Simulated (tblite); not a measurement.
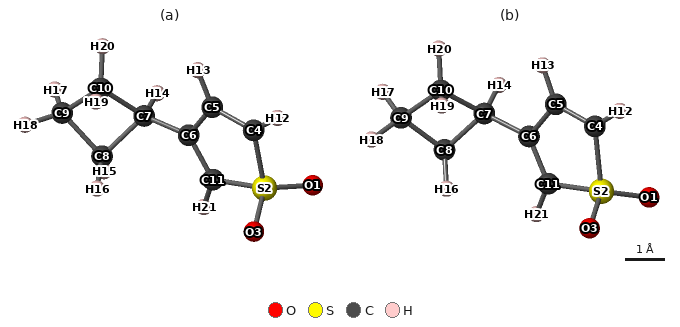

The structure of C8H10O2S before (left) and after (right) a relaxation, at one scale.

The picture is a ball-and-stick view, seen at a tilt.

Theory: tblite 0.8.0, GFN2-xTB geometry optimisation, gas phase. 

Question: What changed between the two?

Answer: H16 moves most after the best rigid fit: 0.63 Å. By element the largest moves are H 0.63 Å, O 0.37 Å, C 0.34 Å, S 0.20 Å. Some distances before and after: S2–C4 1.739 → 1.802 Å, S2–C11 1.735 → 1.795 Å, S2–O3 1.466 → 1.437 Å, C5–C6 1.449 → 1.473 Å. Bond angles that change, for instance: C5–C6–C7 123.5° → 118.1°, C7–C6–C11 122.9° → 127.7°, C7–C8–H16 116.2° → 112.2°. The energy falls by 32.5 kJ/mol in 107 geometry steps.

Timing: the GFN2-xTB geometry optimisation behind this (21 atoms in its input) took 0.59 s on 2 threads of AMD EPYC 9R45, with a peak memory of 0.18 GiB. The host was shared with other jobs, which can slow a run.
